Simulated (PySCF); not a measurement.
Consider C2H8P2Si (SMILES C/C([SiH3])=P\P).

Input

```
{"job": {"kind": "uv", "xc": "wB97X-D", "basis": "def2-SVPD", "nstates": 8, "ntriplets": 3}, "charge": 0, "multiplicity": 1}
C      0.158503     1.001328    -0.486264
C     -0.231691    -0.297499     0.139852
Si    -2.084124    -0.685459     0.206303
P      0.825960    -1.452152     0.778123
P      2.860426    -0.678524     0.495046
H     -0.717681     1.594272    -0.742028
H      0.735050     0.833146    -1.400294
H      0.789783     1.589907     0.185316
H     -2.734737     0.404341     0.942091
H     -2.590943    -0.686483    -1.170600
H     -2.291837    -1.973739     0.854237
H      2.603810     0.596712     0.996602
H      2.673094    -0.245364    -0.816114
```

Run with:

```sh
OMP_NUM_THREADS=1 python probes_run.py task.json out
```

Geometry: GFN2-xTB.

Computed with wB97X-D/def2-SVPD, SCF density, gas phase in PySCF 2.14.0.

**What can the converged electron density and electron localisation function tell about the bonding?**

C–C (1.49 Å): ρ is about 1.7 e/Å³ halfway; the ELF peaks at about 0.95 between the atoms (localised, covalent bonding).
C–P (1.69 Å): the density is about 1.4 e/Å³ at the midpoint; the ELF peaks at about 0.90 between the atoms: a covalent bond.
C–Si (1.89 Å): the density is about 0.93 e/Å³ at the midpoint; the ELF peaks at about 0.95 between the atoms: a covalent bond.
P–P (2.19 Å): ρ is about 0.82 e/Å³ halfway; the ELF peaks at about 0.95 between the atoms (a covalent bond).

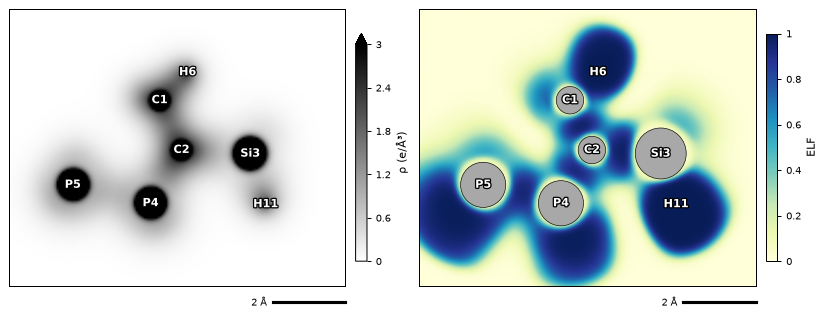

Computed electron density and electron localisation function on the plane of atoms C2, P4 and P5, in this order. Grey discs cover the atomic cores in the ELF map. 

Run time: the TDDFT wB97X-D/def2-SVPD run behind this (13 atoms in its input) took 77 s on one thread of Intel Xeon at 2.5 GHz, with a peak memory of 0.8 GiB. The host was shared with other jobs, which can slow a run.
